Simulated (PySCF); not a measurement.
**C$_{6}$H$_{9}$NOSi (SMILES N#C/C=C/[SiH2]OC1CC1): density, localisation and related maps**

```xyz
18

N     4.6119    1.3717    1.3618
C     3.8452    0.6007    0.9946
C     2.8899   -0.3313    0.5463
C     1.7038    0.0366    0.0545
Si    0.4002   -1.1805   -0.5787
O    -0.8559   -0.4171   -1.2484
C    -1.8768    0.3685   -0.7647
C    -1.7977    1.0413    0.5699
C    -2.7464   -0.1048    0.3594
H     3.1744   -1.3725    0.6277
H     1.4980    1.1012   -0.0009
H     0.8783   -1.9157   -1.7398
H     0.0347   -2.0404    0.5550
H    -2.3459    0.9071   -1.5819
H    -0.9206    0.8594    1.1714
H    -2.1993    2.0379    0.6668
H    -2.4974   -1.0520    0.8112
H    -3.8050    0.0964    0.3101
```

Geometry: GFN2-xTB.

All numbers below come from PBE0/pcSseg-1, SCF density, gas phase, non-relativistic (PySCF).

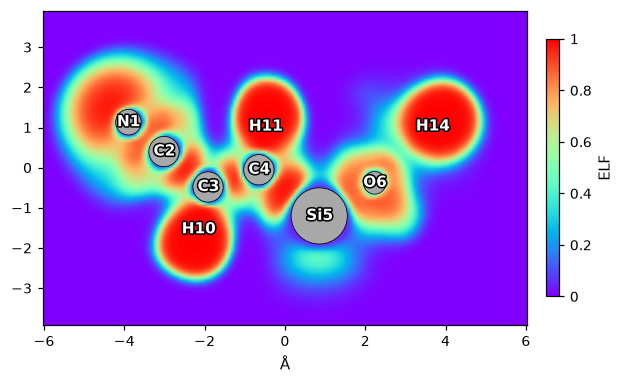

Figure 1. ELF on the plane of atoms C2, C3 and H10. Grey discs cover the atomic cores.

**Interpret the plot.**

The plane passes through N, C, Si, O and H nuclei. C–N (1.15 Å): the ELF peaks at about 0.85 between the atoms; a short, multiple covalent bond. C–C (1.34 Å): the ELF peaks at about 0.95 between the atoms; a multiple bond. Si–O (1.62 Å): the ELF peaks at about 0.85 between the atoms; a polar covalent bond. C–Si (1.89 Å): the ELF peaks at about 1 between the atoms, as expected for a covalent bond. C–H (1.08 Å): the ELF climbs to about 1 towards the hydrogen, as it does in any bond to H (an ordinary covalent bond to hydrogen). The ELF also peaks beside N1, away from the bonds: lone-pair regions.

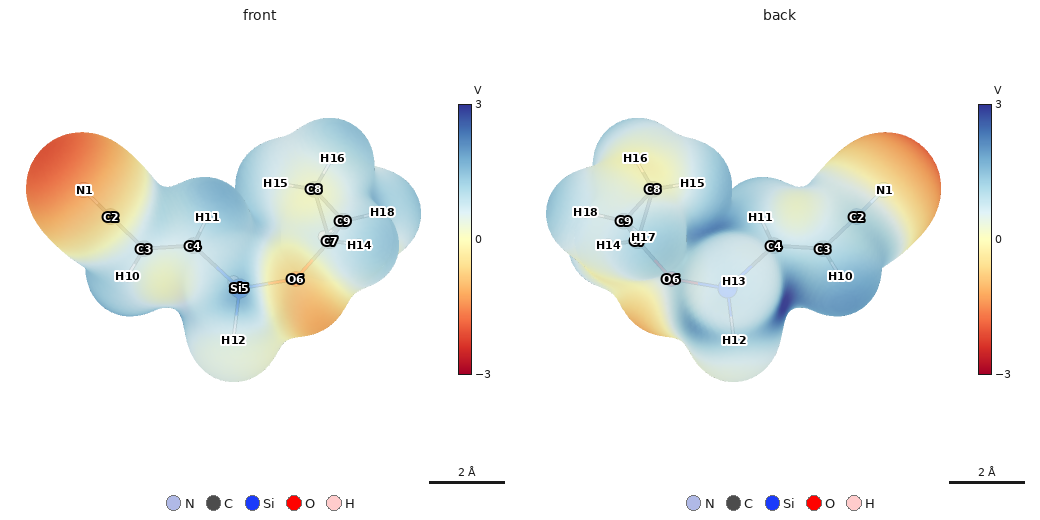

Figure 2. The electrostatic potential painted on the density surface at 0.004 e/bohr³, seen from the front and from behind; red is negative and blue positive.

**Which sites attract a positive test charge, and which a negative one?**

A positive charge is drawn to the negative regions and a negative charge to the positive ones. The most negative region (about −2.0 V, or −46 kcal/mol for a unit charge) lies over N1, the most positive (about +2.6 V, or +60 kcal/mol for a unit charge) over Si5. N1 is a likely acceptor of a hydrogen bond.

**What dipole moment does the calculation give?**

Its dipole moment is 4.00 D.

Cost: the PBE0/pcSseg-1 NMR shielding run behind this (18 atoms in its input) needed 33 s (wall time) on one thread of Intel Xeon 6975P-C, with a peak memory of 0.92 GiB. The host was shared, so the time is rough.
